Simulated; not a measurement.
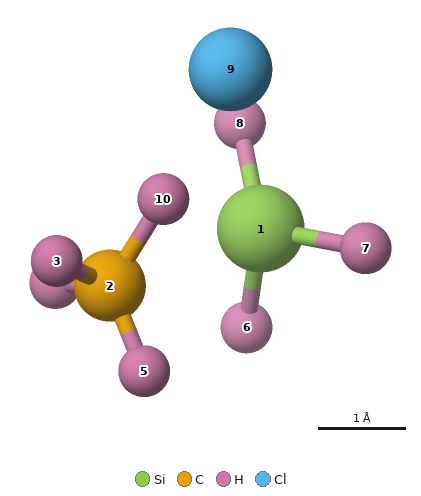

The starting structure (ball-and-stick view, seen at a tilt; atoms are numbered from 1 in the order of the input). Bond lengths as drawn: C–H 1.09 to 1.23 Å and H–Si 1.46 to 1.48 Å.

# Run report: CH₇ClSi, molecular dynamics (part 1 of 3)

CH₇ClSi, computed with RHF/def2-SVP.

It belongs to a series of runs on one base structure; here: dynamics from the highest image of the converged band. Figures and captions count atoms from 1; the log counts them from 0 in places.

Output:
```
Engine: dft, aarch64-unknown-linux-gnu
Functional definition: HF
  exchange = exact_x
  correlation = 0
897 factors; integrals over basis functions are off by at most 6.5e-4 eV
mean field evaluation 1: about -21495.6481 eV, gradient 2.3e1 eV
mean field evaluation 2: about -21495.6806 eV, gradient 2.3e1 eV
mean field evaluation 4: about -21497.5062 eV, gradient 1.9e0 eV
mean field evaluation 8: about -21497.5249 eV, gradient 3.2e-4 eV
mean field -21497.52493509 eV, -790.0194698189 hartree, gradient 4.4e-5 eV, S^2 0.000000; 0 other end points of the search recorded, 0 dependent functions left out
the calculation of the forces begins
reference -21497.52493509 eV, -790.0194698189 hartree; 22, 22 occupied and 63, 63 virtual orbitals, 897 factors
md step     0: t =     0.00 fs  T =   300.0 K  F+E_penalty+E_count = -21497.52493509 eV  E_kin = 0.310224 eV  conserved = -21497.21471110 eV  (33 SCF iters)
these checks for a lower state are left out or cut short: starts, cluster_reference, orbital_swaps, neighbouring_geometries, increment
897 factors; integrals over basis functions are off by at most 6.3e-4 eV
mean field evaluation 16: about -21497.5179 eV, gradient 4.7e-3 eV
mean field -21497.51786526 eV, -790.0192100072 hartree, gradient 7.4e-5 eV, S^2 0.000000; 0 other end points of the search recorded, 0 dependent functions left out
the calculation of the forces begins
reference -21497.51786526 eV, -790.0192100072 hartree; 22, 22 occupied and 63, 63 virtual orbitals, 897 factors
md step     1: t =     0.50 fs  T =   293.3 K  F+E_penalty+E_count = -21497.51786526 eV  E_kin = 0.303275 eV  conserved = -21497.21459036 eV  (33 SCF iters)
[... from here on the SCF iterations and repeated set-up lines of each step are left out, up to the last step ...]
md step     2: t =     1.00 fs  T =   275.1 K  F+E_penalty+E_count = -21497.49876247 eV  E_kin = 0.284484 eV  conserved = -21497.21427838 eV  (33 SCF iters)
md step     3: t =     1.50 fs  T =   250.1 K  F+E_penalty+E_count = -21497.47250180 eV  E_kin = 0.258628 eV  conserved = -21497.21387412 eV  (25 SCF iters)
md step     4: t =     2.00 fs  T =   224.2 K  F+E_penalty+E_count = -21497.44539823 eV  E_kin = 0.231891 eV  conserved = -21497.21350732 eV  (25 SCF iters)
md step     5: t =     2.50 fs  T =   203.0 K  F+E_penalty+E_count = -21497.42318373 eV  E_kin = 0.209891 eV  conserved = -21497.21329232 eV  (24 SCF iters)
md step     6: t =     3.00 fs  T =   189.5 K  F+E_penalty+E_count = -21497.40922905 eV  E_kin = 0.195944 eV  conserved = -21497.21328526 eV  (24 SCF iters)
md step     7: t =     3.50 fs  T =   183.9 K  F+E_penalty+E_count = -21497.40367015 eV  E_kin = 0.190205 eV  conserved = -21497.21346493 eV  (25 SCF iters)
md step     8: t =     4.00 fs  T =   183.7 K  F+E_penalty+E_count = -21497.40372629 eV  E_kin = 0.189978 eV  conserved = -21497.21374861 eV  (24 SCF iters)
md step     9: t =     4.50 fs  T =   184.7 K  F+E_penalty+E_count = -21497.40498054 eV  E_kin = 0.190952 eV  conserved = -21497.21402841 eV  (24 SCF iters)
md step    10: t =     5.00 fs  T =   182.6 K  F+E_penalty+E_count = -21497.40307058 eV  E_kin = 0.188864 eV  conserved = -21497.21420699 eV  (24 SCF iters)
md step    11: t =     5.50 fs  T =   175.0 K  F+E_penalty+E_count = -21497.39522366 eV  E_kin = 0.181001 eV  conserved = -21497.21422312 eV  (24 SCF iters)
md step    12: t =     6.00 fs  T =   161.6 K  F+E_penalty+E_count = -21497.38121953 eV  E_kin = 0.167152 eV  conserved = -21497.21406727 eV  (25 SCF iters)
md step    13: t =     6.50 fs  T =   144.8 K  F+E_penalty+E_count = -21497.36351675 eV  E_kin = 0.149726 eV  conserved = -21497.21379103 eV  (25 SCF iters)
md step    14: t =     7.00 fs  T =   128.5 K  F+E_penalty+E_count = -21497.34642174 eV  E_kin = 0.132924 eV  conserved = -21497.21349770 eV  (25 SCF iters)
md step    15: t =     7.50 fs  T =   117.2 K  F+E_penalty+E_count = -21497.33447246 eV  E_kin = 0.121167 eV  conserved = -21497.21330562 eV  (26 SCF iters)
md step    16: t =     8.00 fs  T =   113.5 K  F+E_penalty+E_count = -21497.33062470 eV  E_kin = 0.117334 eV  conserved = -21497.21329082 eV  (25 SCF iters)
md step    17: t =     8.50 fs  T =   117.6 K  F+E_penalty+E_count = -21497.33509935 eV  E_kin = 0.121653 eV  conserved = -21497.21344595 eV  (26 SCF iters)
md step    18: t =     9.00 fs  T =   127.5 K  F+E_penalty+E_count = -21497.34550207 eV  E_kin = 0.131818 eV  conserved = -21497.21368429 eV  (26 SCF iters)
md step    19: t =     9.50 fs  T =   139.5 K  F+E_penalty+E_count = -21497.35813994 eV  E_kin = 0.144251 eV  conserved = -21497.21388853 eV  (34 SCF iters)
md step    20: t =    10.00 fs  T =   150.7 K  F+E_penalty+E_count = -21497.36981489 eV  E_kin = 0.155846 eV  conserved = -21497.21396896 eV  (34 SCF iters)
md step    21: t =    10.50 fs  T =   159.9 K  F+E_penalty+E_count = -21497.37922803 eV  E_kin = 0.165332 eV  conserved = -21497.21389620 eV  (34 SCF iters)
md step    22: t =    11.00 fs  T =   168.0 K  F+E_penalty+E_count = -21497.38745425 eV  E_kin = 0.173749 eV  conserved = -21497.21370538 eV  (34 SCF iters)
md step    23: t =    11.50 fs  T =   177.9 K  F+E_penalty+E_count = -21497.39739924 eV  E_kin = 0.183919 eV  conserved = -21497.21347981 eV  (34 SCF iters)
md step    24: t =    12.00 fs  T =   192.6 K  F+E_penalty+E_count = -21497.41252164 eV  E_kin = 0.199210 eV  conserved = -21497.21331179 eV  (34 SCF iters)
md step    25: t =    12.50 fs  T =   214.8 K  F+E_penalty+E_count = -21497.43539406 eV  E_kin = 0.222131 eV  conserved = -21497.21326311 eV  (32 SCF iters)
md step    26: t =    13.00 fs  T =   245.1 K  F+E_penalty+E_count = -21497.46674932 eV  E_kin = 0.253416 eV  conserved = -21497.21333316 eV  (32 SCF iters)
md step    27: t =    13.50 fs  T =   282.4 K  F+E_penalty+E_count = -21497.50547754 eV  E_kin = 0.292017 eV  conserved = -21497.21346027 eV  (33 SCF iters)
md step    28: t =    14.00 fs  T =   324.9 K  F+E_penalty+E_count = -21497.54956615 eV  E_kin = 0.336011 eV  conserved = -21497.21355549 eV  (33 SCF iters)
md step    29: t =    14.50 fs  T =   371.3 K  F+E_penalty+E_count = -21497.59750376 eV  E_kin = 0.383961 eV  conserved = -21497.21354317 eV  (32 SCF iters)
md step    30: t =    15.00 fs  T =   421.7 K  F+E_penalty+E_count = -21497.64950024 eV  E_kin = 0.436101 eV  conserved = -21497.21339956 eV  (33 SCF iters)
md step    31: t =    15.50 fs  T =   478.5 K  F+E_penalty+E_count = -21497.70794921 eV  E_kin = 0.494769 eV  conserved = -21497.21318044 eV  (33 SCF iters)
md step    32: t =    16.00 fs  T =   545.1 K  F+E_penalty+E_count = -21497.77670305 eV  E_kin = 0.563655 eV  conserved = -21497.21304850 eV  (33 SCF iters)
md step    33: t =    16.50 fs  T =   624.2 K  F+E_penalty+E_count = -21497.85876337 eV  E_kin = 0.645468 eV  conserved = -21497.21329552 eV  (33 SCF iters)
md step    34: t =    17.00 fs  T =   713.5 K  F+E_penalty+E_count = -21497.95214490 eV  E_kin = 0.737838 eV  conserved = -21497.21430652 eV  (31 SCF iters)
md step    35: t =    17.50 fs  T =   801.0 K  F+E_penalty+E_count = -21498.04461976 eV  E_kin = 0.828264 eV  conserved = -21497.21635533 eV  (30 SCF iters)
md step    36: t =    18.00 fs  T =   862.1 K  F+E_penalty+E_count = -21498.11057569 eV  E_kin = 0.891451 eV  conserved = -21497.21912483 eV  (30 SCF iters)
md step    37: t =    18.50 fs  T =   866.3 K  F+E_penalty+E_count = -21498.11697733 eV  E_kin = 0.895855 eV  conserved = -21497.22112233 eV  (28 SCF iters)
md step    38: t =    19.00 fs  T =   798.8 K  F+E_penalty+E_count = -21498.04594460 eV  E_kin = 0.826046 eV  conserved = -21497.21989845 eV  (29 SCF iters)
md step    39: t =    19.50 fs  T =   690.1 K  F+E_penalty+E_count = -21497.92814875 eV  E_kin = 0.713649 eV  conserved = -21497.21450020 eV  (30 SCF iters)
md step    40: t =    20.00 fs  T =   620.7 K  F+E_penalty+E_count = -21497.85059960 eV  E_kin = 0.641807 eV  conserved = -21497.20879233 eV  (30 SCF iters)
md step    41: t =    20.50 fs  T =   666.2 K  F+E_penalty+E_count = -21497.89784208 eV  E_kin = 0.688921 eV  conserved = -21497.20892069 eV  (30 SCF iters)
md step    42: t =    21.00 fs  T =   824.6 K  F+E_penalty+E_count = -21498.06772070 eV  E_kin = 0.852721 eV  conserved = -21497.21499936 eV  (30 SCF iters)
md step    43: t =    21.50 fs  T =  1014.6 K  F+E_penalty+E_count = -21498.27014533 eV  E_kin = 1.049192 eV  conserved = -21497.22095295 eV  (29 SCF iters)
md step    44: t =    22.00 fs  T =  1148.9 K  F+E_penalty+E_count = -21498.41082735 eV  E_kin = 1.188077 eV  conserved = -21497.22275070 eV  (30 SCF iters)
md step    45: t =    22.50 fs  T =  1190.9 K  F+E_penalty+E_count = -21498.45261404 eV  E_kin = 1.231492 eV  conserved = -21497.22112172 eV  (33 SCF iters)
md step    46: t =    23.00 fs  T =  1153.2 K  F+E_penalty+E_count = -21498.41085688 eV  E_kin = 1.192472 eV  conserved = -21497.21838507 eV  (29 SCF iters)
md step    47: t =    23.50 fs  T =  1069.2 K  F+E_penalty+E_count = -21498.32164506 eV  E_kin = 1.105625 eV  conserved = -21497.21601970 eV  (30 SCF iters)
md step    48: t =    24.00 fs  T =   971.5 K  F+E_penalty+E_count = -21498.21904575 eV  E_kin = 1.004652 eV  conserved = -21497.21439334 eV  (30 SCF iters)
md step    49: t =    24.50 fs  T =   884.5 K  F+E_penalty+E_count = -21498.12796574 eV  E_kin = 0.914651 eV  conserved = -21497.21331514 eV  (31 SCF iters)
md step    50: t =    25.00 fs  T =   824.9 K  F+E_penalty+E_count = -21498.06561429 eV  E_kin = 0.853064 eV  conserved = -21497.21255023 eV  (31 SCF iters)
md step    51: t =    25.50 fs  T =   804.8 K  F+E_penalty+E_count = -21498.04424699 eV  E_kin = 0.832203 eV  conserved = -21497.21204439 eV  (31 SCF iters)
md step    52: t =    26.00 fs  T =   831.6 K  F+E_penalty+E_count = -21498.07183140 eV  E_kin = 0.859951 eV  conserved = -21497.21188001 eV  (32 SCF iters)
md step    53: t =    26.50 fs  T =   907.8 K  F+E_penalty+E_count = -21498.15094011 eV  E_kin = 0.938784 eV  conserved = -21497.21215565 eV  (30 SCF iters)
md step    54: t =    27.00 fs  T =  1029.3 K  F+E_penalty+E_count = -21498.27732376 eV  E_kin = 1.064356 eV  conserved = -21497.21296785 eV  (31 SCF iters)
md step    55: t =    27.50 fs  T =  1183.6 K  F+E_penalty+E_count = -21498.43843282 eV  E_kin = 1.223953 eV  conserved = -21497.21447961 eV  (30 SCF iters)
md step    56: t =    28.00 fs  T =  1348.4 K  F+E_penalty+E_count = -21498.61125592 eV  E_kin = 1.394384 eV  conserved = -21497.21687190 eV  (29 SCF iters)
md step    57: t =    28.50 fs  T =  1489.7 K  F+E_penalty+E_count = -21498.76051045 eV  E_kin = 1.540488 eV  conserved = -21497.22002287 eV  (29 SCF iters)
md step    58: t =    29.00 fs  T =  1565.7 K  F+E_penalty+E_count = -21498.84199867 eV  E_kin = 1.619064 eV  conserved = -21497.22293426 eV  (28 SCF iters)
md step    59: t =    29.50 fs  T =  1543.2 K  F+E_penalty+E_count = -21498.81916473 eV  E_kin = 1.595833 eV  conserved = -21497.22333139 eV  (28 SCF iters)
md step    60: t =    30.00 fs  T =  1429.1 K  F+E_penalty+E_count = -21498.69665413 eV  E_kin = 1.477844 eV  conserved = -21497.21881044 eV  (29 SCF iters)
md step    61: t =    30.50 fs  T =  1295.8 K  F+E_penalty+E_count = -21498.55068786 eV  E_kin = 1.339997 eV  conserved = -21497.21069124 eV  (28 SCF iters)
md step    62: t =    31.00 fs  T =  1254.3 K  F+E_penalty+E_count = -21498.50300818 eV  E_kin = 1.297000 eV  conserved = -21497.20600785 eV  (29 SCF iters)
md step    63: t =    31.50 fs  T =  1364.5 K  F+E_penalty+E_count = -21498.62093265 eV  E_kin = 1.411022 eV  conserved = -21497.20991032 eV  (29 SCF iters)
md step    64: t =    32.00 fs  T =  1576.8 K  F+E_penalty+E_count = -21498.84854896 eV  E_kin = 1.630543 eV  conserved = -21497.21800627 eV  (29 SCF iters)
md step    65: t =    32.50 fs  T =  1781.4 K  F+E_penalty+E_count = -21499.06518019 eV  E_kin = 1.842140 eV  conserved = -21497.22303993 eV  (30 SCF iters)
md step    66: t =    33.00 fs  T =  1899.6 K  F+E_penalty+E_count = -21499.18749728 eV  E_kin = 1.964304 eV  conserved = -21497.22319365 eV  (29 SCF iters)
md step    67: t =    33.50 fs  T =  1916.5 K  F+E_penalty+E_count = -21499.20247827 eV  E_kin = 1.981792 eV  conserved = -21497.22068633 eV  (30 SCF iters)
md step    68: t =    34.00 fs  T =  1859.1 K  F+E_penalty+E_count = -21499.14030312 eV  E_kin = 1.922507 eV  conserved = -21497.21779618 eV  (34 SCF iters)
md step    69: t =    34.50 fs  T =  1765.4 K  F+E_penalty+E_count = -21499.04109790 eV  E_kin = 1.825544 eV  conserved = -21497.21555374 eV  (31 SCF iters)
md step    70: t =    35.00 fs  T =  1667.0 K  F+E_penalty+E_count = -21498.93792306 eV  E_kin = 1.723811 eV  conserved = -21497.21411193 eV  (32 SCF iters)
md step    71: t =    35.50 fs  T =  1585.6 K  F+E_penalty+E_count = -21498.85296121 eV  E_kin = 1.639672 eV  conserved = -21497.21328966 eV  (31 SCF iters)
md step    72: t =    36.00 fs  T =  1534.2 K  F+E_penalty+E_count = -21498.79935830 eV  E_kin = 1.586493 eV  conserved = -21497.21286547 eV  (31 SCF iters)
md step    73: t =    36.50 fs  T =  1519.7 K  F+E_penalty+E_count = -21498.78415260 eV  E_kin = 1.571473 eV  conserved = -21497.21267992 eV  (31 SCF iters)
md step    74: t =    37.00 fs  T =  1545.2 K  F+E_penalty+E_count = -21498.81049513 eV  E_kin = 1.597830 eV  conserved = -21497.21266490 eV  (31 SCF iters)
md step    75: t =    37.50 fs  T =  1610.8 K  F+E_penalty+E_count = -21498.87859709 eV  E_kin = 1.665744 eV  conserved = -21497.21285280 eV  (31 SCF iters)
md step    76: t =    38.00 fs  T =  1713.4 K  F+E_penalty+E_count = -21498.98521053 eV  E_kin = 1.771831 eV  conserved = -21497.21337908 eV  (31 SCF iters)
md step    77: t =    38.50 fs  T =  1844.3 K  F+E_penalty+E_count = -21499.12165120 eV  E_kin = 1.907201 eV  conserved = -21497.21444990 eV  (31 SCF iters)
md step    78: t =    39.00 fs  T =  1987.0 K  F+E_penalty+E_count = -21499.27092245 eV  E_kin = 2.054678 eV  conserved = -21497.21624462 eV  (30 SCF iters)
md step    79: t =    39.50 fs  T =  2114.8 K  F+E_penalty+E_count = -21499.40556050 eV  E_kin = 2.186857 eV  conserved = -21497.21870311 eV  (30 SCF iters)
md step    80: t =    40.00 fs  T =  2193.5 K  F+E_penalty+E_count = -21499.48945730 eV  E_kin = 2.268269 eV  conserved = -21497.22118869 eV  (30 SCF iters)
md step    81: t =    40.50 fs  T =  2191.6 K  F+E_penalty+E_count = -21499.48846336 eV  E_kin = 2.266265 eV  conserved = -21497.22219792 eV  (35 SCF iters)
md step    82: t =    41.00 fs  T =  2101.5 K  F+E_penalty+E_count = -21499.39293506 eV  E_kin = 2.173097 eV  conserved = -21497.21983758 eV  (35 SCF iters)
md step    83: t =    41.50 fs  T =  1962.5 K  F+E_penalty+E_count = -21499.24329674 eV  E_kin = 2.029335 eV  conserved = -21497.21396210 eV  (34 SCF iters)
md step    84: t =    42.00 fs  T =  1856.0 K  F+E_penalty+E_count = -21499.12772354 eV  E_kin = 1.919271 eV  conserved = -21497.20845276 eV  (34 SCF iters)
md step    85: t =    42.50 fs  T =  1853.8 K  F+E_penalty+E_count = -21499.12538254 eV  E_kin = 1.916964 eV  conserved = -21497.20841886 eV  (34 SCF iters)
md step    86: t =    43.00 fs  T =  1956.9 K  F+E_penalty+E_count = -21499.23721185 eV  E_kin = 2.023565 eV  conserved = -21497.21364708 eV  (35 SCF iters)
md step    87: t =    43.50 fs  T =  2098.0 K  F+E_penalty+E_count = -21499.38850224 eV  E_kin = 2.169484 eV  conserved = -21497.21901820 eV  (35 SCF iters)
md step    88: t =    44.00 fs  T =  2202.0 K  F+E_penalty+E_count = -21499.49815372 eV  E_kin = 2.277068 eV  conserved = -21497.22108547 eV  (35 SCF iters)
md step    89: t =    44.50 fs  T =  2233.4 K  F+E_penalty+E_count = -21499.52975281 eV  E_kin = 2.309542 eV  conserved = -21497.22021077 eV  (34 SCF iters)
md step    90: t =    45.00 fs  T =  2197.6 K  F+E_penalty+E_count = -21499.49069231 eV  E_kin = 2.272533 eV  conserved = -21497.21815928 eV  (34 SCF iters)
md step    91: t =    45.50 fs  T =  2119.9 K  F+E_penalty+E_count = -21499.40836470 eV  E_kin = 2.192191 eV  conserved = -21497.21617329 eV  (34 SCF iters)
md step    92: t =    46.00 fs  T =  2027.6 K  F+E_penalty+E_count = -21499.31143701 eV  E_kin = 2.096743 eV  conserved = -21497.21469401 eV  (32 SCF iters)
md step    93: t =    46.50 fs  T =  1942.3 K  F+E_penalty+E_count = -21499.22223830 eV  E_kin = 2.008523 eV  conserved = -21497.21371499 eV  (31 SCF iters)
md step    94: t =    47.00 fs  T =  1878.9 K  F+E_penalty+E_count = -21499.15604827 eV  E_kin = 1.942947 eV  conserved = -21497.21310177 eV  (31 SCF iters)
md step    95: t =    47.50 fs  T =  1847.0 K  F+E_penalty+E_count = -21499.12268234 eV  E_kin = 1.909938 eV  conserved = -21497.21274453 eV  (31 SCF iters)
md step    96: t =    48.00 fs  T =  1852.2 K  F+E_penalty+E_count = -21499.12788964 eV  E_kin = 1.915277 eV  conserved = -21497.21261284 eV  (31 SCF iters)
md step    97: t =    48.50 fs  T =  1896.3 K  F+E_penalty+E_count = -21499.17370784 eV  E_kin = 1.960963 eV  conserved = -21497.21274499 eV  (31 SCF iters)
md step    98: t =    49.00 fs  T =  1977.3 K  F+E_penalty+E_count = -21499.25786522 eV  E_kin = 2.044646 eV  conserved = -21497.21321922 eV  (31 SCF iters)
md step    99: t =    49.50 fs  T =  2087.4 K  F+E_penalty+E_count = -21499.37264207 eV  E_kin = 2.158513 eV  conserved = -21497.21412902 eV  (31 SCF iters)
md step   100: t =    50.00 fs  T =  2212.6 K  F+E_penalty+E_count = -21499.50357812 eV  E_kin = 2.288010 eV  conserved = -21497.21556832 eV  (31 SCF iters)
md step   101: t =    50.50 fs  T =  2331.4 K  F+E_penalty+E_count = -21499.62839070 eV  E_kin = 2.410826 eV  conserved = -21497.21756440 eV  (31 SCF iters)
md step   102: t =    51.00 fs  T =  2415.0 K  F+E_penalty+E_count = -21499.71717329 eV  E_kin = 2.497273 eV  conserved = -21497.21990001 eV  (31 SCF iters)
md step   103: t =    51.50 fs  T =  2432.0 K  F+E_penalty+E_count = -21499.73665118 eV  E_kin = 2.514877 eV  conserved = -21497.22177411 eV  (31 SCF iters)
md step   104: t =    52.00 fs  T =  2361.1 K  F+E_penalty+E_count = -21499.66312611 eV  E_kin = 2.441541 eV  conserved = -21497.22158502 eV  (31 SCF iters)
md step   105: t =    52.50 fs  T =  2212.7 K  F+E_penalty+E_count = -21499.50583361 eV  E_kin = 2.288086 eV  conserved = -21497.21774755 eV  (29 SCF iters)
md step   106: t =    53.00 fs  T =  2045.9 K  F+E_penalty+E_count = -21499.32685220 eV  E_kin = 2.115638 eV  conserved = -21497.21121435 eV  (30 SCF iters)
md step   107: t =    53.50 fs  T =  1949.6 K  F+E_penalty+E_count = -21499.22294716 eV  E_kin = 2.016061 eV  conserved = -21497.20688626 eV  (30 SCF iters)
md step   108: t =    54.00 fs  T =  1979.5 K  F+E_penalty+E_count = -21499.25592328 eV  E_kin = 2.046927 eV  conserved = -21497.20899612 eV  (30 SCF iters)
md step   109: t =    54.50 fs  T =  2108.7 K  F+E_penalty+E_count = -21499.39589257 eV  E_kin = 2.180538 eV  conserved = -21497.21535459 eV  (32 SCF iters)
md step   110: t =    55.00 fs  T =  2253.1 K  F+E_penalty+E_count = -21499.55035629 eV  E_kin = 2.329897 eV  conserved = -21497.22045948 eV  (30 SCF iters)
md step   111: t =    55.50 fs  T =  2338.6 K  F+E_penalty+E_count = -21499.64015934 eV  E_kin = 2.418322 eV  conserved = -21497.22183718 eV  (34 SCF iters)
md step   112: t =    56.00 fs  T =  2338.2 K  F+E_penalty+E_count = -21499.63838709 eV  E_kin = 2.417905 eV  conserved = -21497.22048253 eV  (32 SCF iters)
md step   113: t =    56.50 fs  T =  2264.8 K  F+E_penalty+E_count = -21499.56011427 eV  E_kin = 2.341959 eV  conserved = -21497.21815566 eV  (32 SCF iters)
md step   114: t =    57.00 fs  T =  2148.6 K  F+E_penalty+E_count = -21499.43776653 eV  E_kin = 2.221834 eV  conserved = -21497.21593216 eV  (32 SCF iters)
```

Run time: the run behind this (10 atoms in its input) took 4.4 min of wall time on one thread of Arm Neoverse V1, with a peak memory of 0.14 GiB. Command: `dft run input.yaml --threads 1 --pin off --max-ram 2048MiB --backend cpu --events-out ev --progress --plain --runs-dir out`. The host was shared, and the program was a development build.
